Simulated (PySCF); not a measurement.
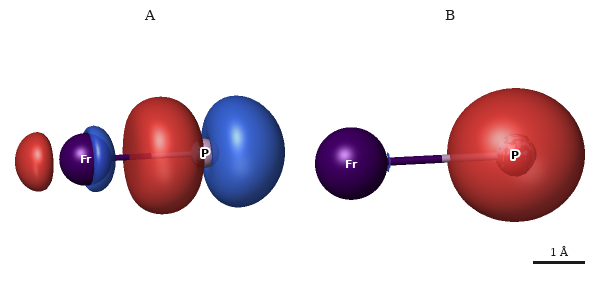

FrP (triplet). Two frontier β-spin orbitals, each drawn at the value that holds 80 % of its norm (blue and red are the two phases), in no order; of a degenerate pair one member is drawn.

All numbers below come from PBE0/cc-pVTZ-DK/X2C, spin-free X2C-1e, Gaussian nucleus, at a bond length of 3.344 Å (PySCF 2.14.0).

> Label each orbital by symmetry, say whether it is occupied, and order them by energy.

Orbital B: σ, occupied in this spin, −11.26 eV; mainly on P (90 %).
Orbital A: σ, occupied in this spin, −3.55 eV; mainly on P (80 %).
